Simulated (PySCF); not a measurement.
Run report: CH3NSeSi, excited-state calculation

System: CH3NSeSi, SMILES N#C[SiH2][SeH].
Method: TDA wB97X/pcSseg-2, vertical, gas phase, core orbitals frozen in the response (PySCF 2.14.0).

The geometry comes from this level: GFN2-xTB. It belongs to a series of runs on one base structure; here: wB97X/pcSseg-2; 12 states, TDA; grid level 4.

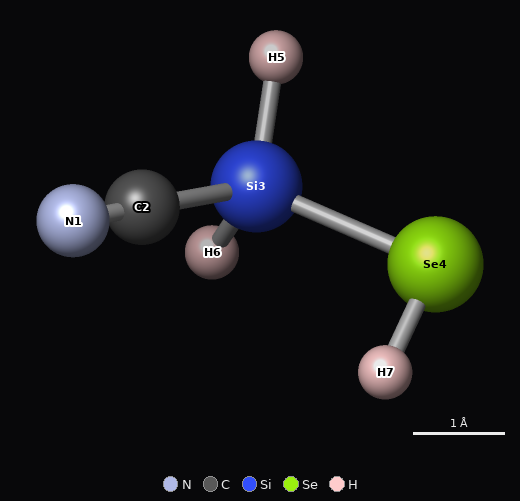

Figure 1. The structure as given in the input (ball-and-stick view, seen at a tilt; atoms are numbered from 1 in the order of the input).

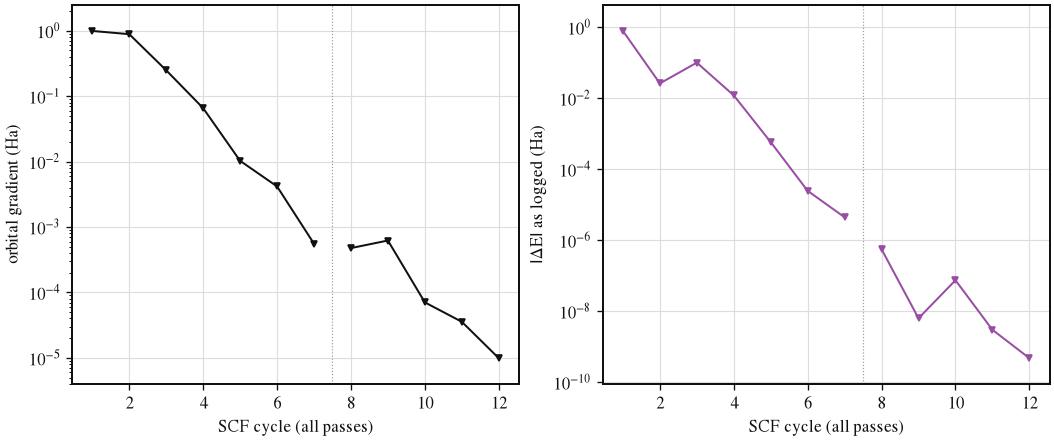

Figure 2. Convergence of the self-consistent field: orbital gradient and size of the energy change against the SCF cycle. The dotted line marks the change from a coarse to the final integration grid. The first 7 cycles use a coarse grid, the final grid takes over at cycle 8, and the field converges after 12 cycles in all.

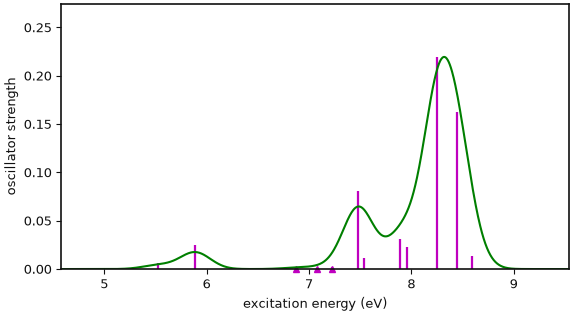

Figure 3. Computed excitations as sticks (degenerate states added up, dark ones marked on the axis), with a Gaussian envelope of 0.35 eV full width at half maximum, scaled to the tallest. Of the 12 states the lowest lies at 5.53 eV (f = 0.006); the strongest line is at 8.25 eV, or 150 nm (f = 0.220).

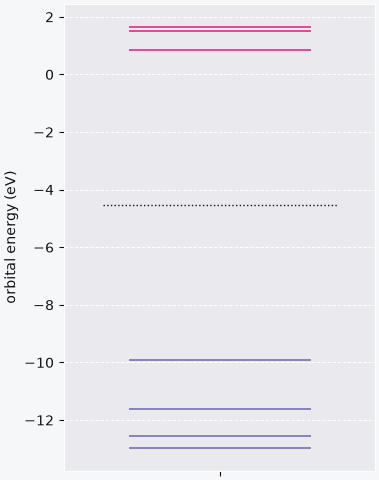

Figure 4. Orbital energies near the frontier; the dotted line parts filled from empty levels, and levels within 0.02 eV of each other stand side by side. Highest filled −9.90 eV, lowest empty 0.83 eV, 10.73 eV apart.

The input that produced these results follows, with the program's output.

## Input file
```
{"job": {"kind": "uv", "xc": "wB97X", "basis": "pcSseg-2", "nstates": 12, "ntriplets": 2, "tda": true, "grid": 4}, "charge": 0, "multiplicity": 1}
N      2.034319    -1.536702     0.188962
C      1.291404    -0.668619     0.120916
Si     0.057552     0.728526     0.003035
Se    -1.912710    -0.144632    -0.751497
H      0.514407     1.658027    -1.019936
H     -0.087139     1.280933     1.347235
H     -1.894499    -1.312628     0.084207
```

The first line tells a small driver script what to run in PySCF; the rest is the geometry in Å.

Run as:
```bash
OMP_NUM_THREADS=1 python <driver script> task.json out
```

## Log
```
coarse grid: 31464 points
cycle   1  E = -2785.7315908398  dE = -7.880e-01  |g| = 9.946e-01  |ddm| = 2.130e+00
cycle   2  E = -2785.7053706638  dE =  2.622e-02  |g| = 8.877e-01  |ddm| = 6.094e-01
cycle   3  E = -2785.8060440629  dE = -1.007e-01  |g| = 2.490e-01  |ddm| = 4.339e-01
cycle   4  E = -2785.8180754056  dE = -1.203e-02  |g| = 6.564e-02  |ddm| = 1.215e-01
cycle   5  E = -2785.8186573055  dE = -5.819e-04  |g| = 1.028e-02  |ddm| = 3.041e-02
cycle   6  E = -2785.8186819232  dE = -2.462e-05  |g| = 4.180e-03  |ddm| = 1.194e-02
cycle   7  E = -2785.8186863573  dE = -4.434e-06  |g| = 5.559e-04  |ddm| = 4.708e-03
final grid: 162712 points
cycle   8  E = -2785.8185902576  dE = -5.573e-07  |g| = 4.768e-04  |ddm| = 2.401e-03
cycle   9  E = -2785.8185902513  dE =  6.323e-09  |g| = 6.224e-04  |ddm| = 5.768e-04
cycle  10  E = -2785.8185903260  dE = -7.467e-08  |g| = 7.059e-05  |ddm| = 2.799e-04
cycle  11  E = -2785.8185903290  dE = -2.997e-09  |g| = 3.564e-05  |ddm| = 1.164e-04
cycle  12  E = -2785.8185903294  dE = -4.761e-10  |g| = 9.904e-06  |ddm| = 5.129e-05
converged SCF energy = -2785.8185903294

Static polarisability (au): isotropic 63.653, principal 50.172 62.046 78.741

Singlet excitations
state   eV       nm        f      main configurations
  1   5.5273    224.3   0.00582   H->L 0.49, H->L+1 0.38
  2   5.8879    210.6   0.02498   H->L 0.43, H->L+1 0.41, H->L+2 0.09
  3   6.8775    180.3   0.00174   H->L+2 0.57, H->L+3 0.27
  4   7.0817    175.1   0.00148   H->L+3 0.36, H-1->L 0.14, H-2->L 0.12
  5   7.2218    171.7   0.00242   H-2->L 0.45, H->L+3 0.12, H->L+2 0.10
  6   7.4759    165.8   0.08067   H-1->L 0.23, H-2->L+2 0.22, H-3->L 0.09
  7   7.5416    164.4   0.01192   H-1->L+2 0.17, H-1->L+1 0.15, H-3->L+2 0.15
  8   7.8932    157.1   0.03101   H-1->L+1 0.51, H-1->L+2 0.18
  9   7.9538    155.9   0.02323   H->L+4 0.65
 10   8.2482    150.3   0.21950   H-3->L 0.32, H-1->L 0.26, H->L+4 0.09
 11   8.4420    146.9   0.16225   H-4->L 0.31, H-3->L 0.10, H->L+5 0.09
 12   8.5936    144.3   0.01369   H-3->L+2 0.38, H-1->L+2 0.14, H-3->L+1 0.09

Triplet excitations (Tamm-Dancoff, eV): 5.1388 5.4378
```

## Results in brief

| quantity | value |
| --- | --- |
| outcome | converged |
| total energy | −2785.818590 hartree |
| HOMO | −9.90 eV |
| LUMO | 0.83 eV |
| dipole moment | 3.02 D |
| mean polarisability | 63.65 a.u. |
| lowest singlet excitation | 5.53 eV |
| hardware | 1 CPU thread, shared host |
| wall time | 25 s |
| peak memory | 0.98 GiB |

## Notes

Settings chosen away from the usual ones: wB97X/pcSseg-2; 12 states, TDA; grid level 4. Spin–orbit coupling is left out, which matters for the heavy atoms.

Hardware used: one thread of Arm Neoverse V1. The machine was shared with other jobs.
